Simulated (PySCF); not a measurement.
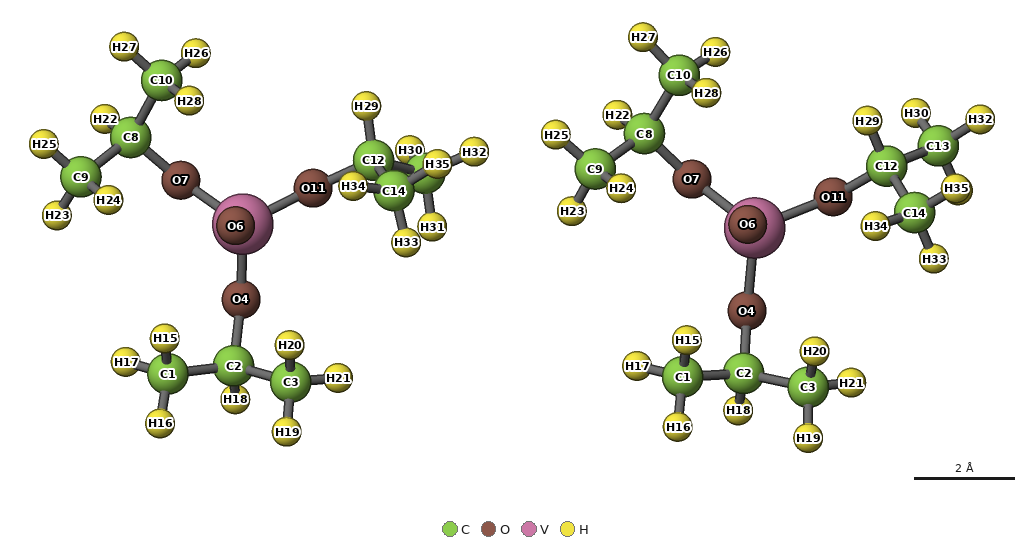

Two geometries of C$_{9}$H$_{21}$O$_{4}$V, drawn at one scale. One is the start of a relaxation, the other its converged end. A ball-and-stick model, seen face on.

The calculation used PBE0-D3(BJ)/def2-SVP geometry optimisation, gas phase in PySCF. 

Q: Which of the two is the end point?

A: The right one is the relaxed one. The start comes from GFN2-xTB. Its atoms were then displaced at random by about 0.01 Å. After 24 geometry steps the energy has fallen by 1.040 eV. An H atom moves most after the best rigid fit: 0.86 Å. Largest moves by element: H 0.86 Å, C 0.58 Å, O 0.29 Å, V 0.16 Å. Among the contacts that change: O–V 1.623 → 1.745 Å, O–V 1.648 → 1.746 Å, C–V 3.384 → 3.478 Å, C–V 3.357 → 3.442 Å. Among the angles between lasting bonds that change: V–O–C 150.5° → 136.2°, V–O–C 139.5° → 134.4°, C–O–V 139.2° → 135.4°. Among other motions, groups turn about C–O by about 35°. The run took 16 min on 2 threads of AMD EPYC 9R14, on a shared host.
